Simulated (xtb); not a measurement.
## Run report: CH₅NSeSi, calculation of the molecule and its ions

System: CH₅NSeSi.
Method: GFN1-xTB, ALPB solvent nitromethane (xtb 6.7.1).

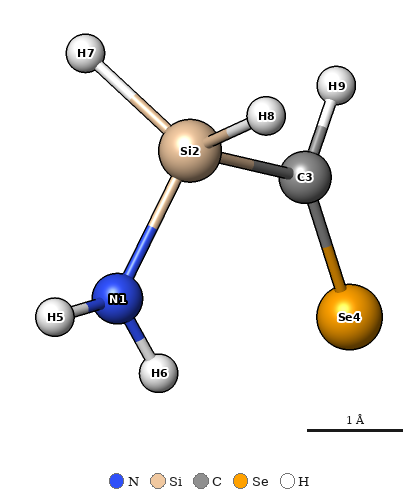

Fig. 1: The input geometry (ball-and-stick view, seen at a tilt; atoms are numbered from 1 in the order of the input). Bond lengths as drawn: C–H 1.11 Å, C–Se 1.75 Å, C–Si 1.94 Å, H–N 0.96 to 0.98 Å, H–Si 1.40 to 1.55 Å and N–Si 1.74 Å.

**Input file (struc.xyz)**
```
9
start
N     -0.62480600     0.79667600    -1.03361600
Si     0.69122000    -0.16201300    -0.42764600
C      0.01972000    -0.62041500     1.33792900
Se    -1.34887400     0.00340500     2.23302400
H     -0.56957500     1.22097900    -1.91818700
H     -1.21958400     1.25349300    -0.44099700
H      0.79481500    -1.41085600    -1.33163200
H      1.90896500     0.50646300    -0.22510600
H      0.54958700    -1.50537000     1.75267200
```

Launched with:
```bash
xtb struc.xyz --vea --alpb nitromethane bar1M --dipole > run.log
```

**The program's output**
```
* xtb version 6.7.1
   ID    Z sym.   atoms
    1    7 N      1
    2   14 Si     2
    3    6 C      3
    4   34 Se     4
    5    1 H      5-9

           -------------------------------------------------
          |                Calculation Setup                |
           -------------------------------------------------

          program call               : xtb struc.xyz --vea --alpb nitromethane bar1M --dipole
          coordinate file            : struc.xyz
          omp threads                :                     1

           -------------------------------------------------
          |                 G F N 1 - x T B                 |
           -------------------------------------------------

      * Hamiltonian:
        H0-scaling (s, p, d)           1.850000    2.250000    2.000000
        zeta-weighting                 0.000000
      * Dispersion:
        s8                             2.400000
        a1                             0.630000
        a2                             5.000000
        s9                             0.000000
      * Repulsion:
        kExp                           1.500000
        rExp                           1.000000
      * Coulomb:
        alpha                          2.000000
        third order                    atomic
        anisotropic                    false
      * Halogen bond correction:
        rad-scale                      1.300000
        damping                        0.440000

      * Solvation model:               ALPB
        Solvent                        nitromethane
        Parameter file                 internal GFN1-xTB/ALPB
        Dielectric constant                3.6562E+01
        Reference state                gsolv [1 bar gas/1 M solution]
        Free energy shift                  8.5871E-03 Eh       5.3885E+00 kcal/mol
        Temperature                        2.9815E+02 K
        Density                            1.1400E+00 kg/L
        Solvent mass                       6.1040E+01 g/mol
        Interaction kernel             P16
        Born radius scaling (c1)           1.6806E+00
        Born radii integrator          GBOBC
        Born offset                        0.0000E+00 a0       0.0000E+00 AA
        H-bond correction              true
        Ion screening                  false
        Surface tension                    1.0000E-05 Eh       1.5569E+01 dyn/cm
        Grid points                               230 per atom

          ...................................................
          :                      SETUP                      :
          :.................................................:
          :  # basis functions                  38          :
          :  # atomic orbitals                  36          :
          :  # shells                           20          :
          :  # electrons                        24          :
          :  # halogen bonds                     0          :
          :  max. iterations                   250          :
          :  Hamiltonian                  GFN1-xTB          :
          :  restarted?                      false          :
          :  GBSA solvation                   true          :
          :  PC potential                    false          :
          :  electronic temp.          300.0000000     K    :
          :  accuracy                    1.0000000          :
          :  -> integral cutoff          0.2500000E+02      :
          :  -> integral neglect         0.1000000E-07      :
          :  -> SCF convergence          0.1000000E-05 Eh   :
          :  -> wf. convergence          0.2000000E-04 e    :
          :  Broyden damping             0.4000000          :
          :  net charge                          0          :
          :  unpaired electrons                  0          :
          ...................................................

 iter      E             dE          RMSdq      gap      omega  full diag
   1    -13.2825988 -0.132826E+02  0.700E+00    1.09       0.0  T
   2    -13.2928547 -0.102559E-01  0.389E+00    1.52       1.0  T
   3    -13.2363571  0.564977E-01  0.374E+00    0.88       1.0  T
   4    -13.3140785 -0.777215E-01  0.321E-01    1.23       1.0  T
   5    -13.3145373 -0.458830E-03  0.847E-02    1.26       1.0  T
   6    -13.3145749 -0.375957E-04  0.711E-03    1.26       4.7  T
   7    -13.3145750 -0.724805E-07  0.203E-03    1.26      16.4  T
   8    -13.3145750 -0.235836E-07  0.492E-04    1.26      67.7  T
   9    -13.3145750 -0.484837E-09  0.118E-04    1.26     283.5  T
  10    -13.3145750 -0.382485E-10  0.117E-05    1.26    2841.3  T

   *** convergence criteria satisfied after 10 iterations ***

         #    Occupation            Energy/Eh            Energy/eV
      -------------------------------------------------------------
         1        2.0000           -0.8597242             -23.3943
       ...           ...                  ...                  ...
         6        2.0000           -0.4883664             -13.2891
         7        2.0000           -0.4815077             -13.1025
         8        2.0000           -0.4624296             -12.5833
         9        2.0000           -0.4449065             -12.1065
        10        2.0000           -0.4259244             -11.5900
        11        2.0000           -0.4151302             -11.2963
        12        2.0000           -0.3575235              -9.7287 (HOMO)
        13                         -0.3113578              -8.4725 (LUMO)
        14                         -0.1862815              -5.0690
        15                         -0.1558943              -4.2421
        16                         -0.1428315              -3.8866
        17                         -0.0880588              -2.3962
       ...                                ...                  ...
        36                          1.5195968              41.3503
      -------------------------------------------------------------
                  HL-Gap            0.0461656 Eh            1.2562 eV
             Fermi-level           -0.3344406 Eh           -9.1006 eV

 SCC (total)                   0 d,  0 h,  0 min,  0.008 sec
 SCC setup                      ...        0 min,  0.000 sec (  2.631%)
 Dispersion                     ...        0 min,  0.000 sec (  0.345%)
 classical contributions        ...        0 min,  0.000 sec (  0.104%)
 integral evaluation            ...        0 min,  0.002 sec ( 24.487%)
 iterations                     ...        0 min,  0.002 sec ( 27.662%)
 molecular gradient             ...        0 min,  0.003 sec ( 43.504%)
 printout                       ...        0 min,  0.000 sec (  1.155%)

         :::::::::::::::::::::::::::::::::::::::::::::::::::::
         ::                     SUMMARY                     ::
         :::::::::::::::::::::::::::::::::::::::::::::::::::::
         :: total energy             -13.189770634434 Eh    ::
         :: total w/o Gsasa/hb       -13.189497614658 Eh    ::
         :: gradient norm              0.114580964180 Eh/a0 ::
         :: HOMO-LUMO gap              1.256230916767 eV    ::
         ::.................................................::
         :: SCC energy               -13.314575041241 Eh    ::
         :: -> electrostatic           0.019795033990 Eh    ::
         :: -> Gsolv                  -0.002799961286 Eh    ::
         ::    -> Gelec               -0.002526941511 Eh    ::
         ::    -> Gsasa               -0.008029495566 Eh    ::
         ::    -> Ghb                 -0.000830607410 Eh    ::
         ::    -> Gshift               0.008587083201 Eh    ::
         :: repulsion energy           0.128161090073 Eh    ::
         :: dispersion energy         -0.003356683266 Eh    ::
         :: halogen bond corr.         0.000000000000 Eh    ::
         :: add. restraining           0.000000000000 Eh    ::
         :: total charge               0.000000000000 e     ::
         :::::::::::::::::::::::::::::::::::::::::::::::::::::

           -------------------------------------------------
          |        vertical delta SCC EA calculation        |
           -------------------------------------------------

 iter      E             dE          RMSdq      gap      omega  full diag
   1    -13.5429572 -0.135430E+02  0.209E+00    3.40       0.0  T
   2    -13.5650006 -0.220434E-01  0.933E-01    2.33       1.0  T
   3    -13.5677094 -0.270882E-02  0.590E-01    2.09       1.0  T
   4    -13.5679532 -0.243736E-03  0.333E-01    1.97       1.0  T
   5    -13.5679982 -0.449931E-04  0.994E-02    1.98       1.0  T
   6    -13.5680079 -0.971277E-05  0.179E-02    1.99       1.9  T
   7    -13.5680087 -0.849352E-06  0.469E-03    1.98       7.1  T
   8    -13.5680088 -0.170748E-07  0.827E-04    1.98      40.3  T
   9    -13.5680088 -0.317897E-08  0.273E-04    1.99     122.3  T
  10    -13.5680088 -0.339789E-09  0.275E-05    1.99    1213.2  T
  11    -13.5680088 -0.255795E-11  0.160E-05    1.99    2081.0  T
     SCC iter.                  ...        0 min,  0.002 sec
     gradient                   ...        0 min,  0.003 sec
------------------------------------------------------------------------
empirical EA shift (eV):    4.8455
delta SCC EA (eV):    2.0508
------------------------------------------------------------------------
           -------------------------------------------------
          |                Property Printout                |
           -------------------------------------------------

    * Orbital Energies and Occupations

         #    Occupation            Energy/Eh            Energy/eV
      -------------------------------------------------------------
         1        2.0000           -0.7078027             -19.2603
         2        2.0000           -0.6963970             -18.9499
         3        2.0000           -0.5371285             -14.6160
         4        2.0000           -0.5061923             -13.7742
         5        2.0000           -0.4770451             -12.9811
         6        2.0000           -0.4415163             -12.0143
         7        2.0000           -0.4223081             -11.4916
         8        2.0000           -0.3835518             -10.4370
         9        2.0000           -0.3665697              -9.9749
        10        2.0000           -0.3475922              -9.4585
        11        2.0000           -0.3128767              -8.5138
        12        2.0000           -0.2439882              -6.6393
        13        1.0000           -0.1987693              -5.4088 (HOMO)
        14                         -0.1258211              -3.4238 (LUMO)
        15                         -0.0941179              -2.5611
        16                         -0.0645032              -1.7552
        17                         -0.0259387              -0.7058
        18                         -0.0200779              -0.5463
        19                         -0.0114146              -0.3106
        20                         -0.0030703              -0.0835
        21                          0.0062682               0.1706
        22                          0.0200588               0.5458
        23                          0.0797027               2.1688
        24                          0.1013287               2.7573
       ...                                ...                  ...
        36                          1.5740961              42.8333
      -------------------------------------------------------------
                  HL-Gap            0.0729483 Eh            1.9850 eV
             Fermi-level           -0.1918370 Eh           -5.2202 eV

  Mulliken/CM5 charges         n(s)   n(p)   n(d)
     1N    -0.52538 -0.97867   1.416  4.109  0.000
     2Si    0.05940 -0.12484   1.147  2.019  0.775
     3C    -0.27766 -0.30041   1.068  3.209  0.000
     4Se   -0.31780 -0.31150   1.937  4.399 -0.018
     5H     0.18590  0.39085   0.814  0.000  0.000
     6H     0.19131  0.41175   0.809  0.000  0.000
     7H    -0.14045 -0.06809   1.140  0.000  0.000
     8H    -0.10852 -0.00737   1.109  0.000  0.000
     9H    -0.06679 -0.01172   1.067  0.000  0.000

Wiberg/Mayer (AO) data.
largest (>0.10) Wiberg bond orders for each atom

 ---------------------------------------------------------------------------
     #   Z sym  total        # sym  WBO       # sym  WBO       # sym  WBO
 ---------------------------------------------------------------------------
     1   7 N    3.168 --     2 Si   1.277     5 H    0.936     6 H    0.916
     2  14 Si   4.795 --     3 C    1.367     1 N    1.277     8 H    0.944
                             7 H    0.932     4 Se   0.174
     3   6 C    3.782 --     4 Se   1.400     2 Si   1.367     9 H    0.962
     4  34 Se   1.651 --     3 C    1.400     2 Si   0.174
     5   1 H    0.968 --     1 N    0.936
     6   1 H    0.997 --     1 N    0.916
     7   1 H    0.985 --     2 Si   0.932
     8   1 H    0.995 --     2 Si   0.944
     9   1 H    1.031 --     3 C    0.962
 ---------------------------------------------------------------------------

Topologies differ in total number of bonds
Writing topology from bond orders to xtbtopo.mol

 dipole moment from electron density (au)
     X       Y       Z
   0.6687   1.0509  -2.4964  total (Debye):    7.091

           -------------------------------------------------
          | TOTAL ENERGY              -13.443204354542 Eh   |
          | GRADIENT NORM               0.185807555280 Eh/α |
          | HOMO-LUMO GAP               1.985023171827 eV   |
           -------------------------------------------------

------------------------------------------------------------------------
------------------------------------------------------------------------
 total:
 *  cpu-time:     0 d,  0 h,  0 min,  0.021 sec
 * ratio c/w:     1.000 speedup
 SCF:
 *  cpu-time:     0 d,  0 h,  0 min,  0.015 sec
 * ratio c/w:     1.000 speedup
```

**Standard error**
```
normal termination of xtb
```

**Results in brief**

```tsv
quantity	value
outcome	converged
electrons treated	24
total energy	−13.189771 hartree
dispersion energy	−0.003357 hartree
solvation energy	−0.002800 hartree
basis functions	38
hardware	1 thread of Intel Xeon (Sapphire Rapids), 64 GiB of memory available, shared host
peak memory	0.067 GiB
```
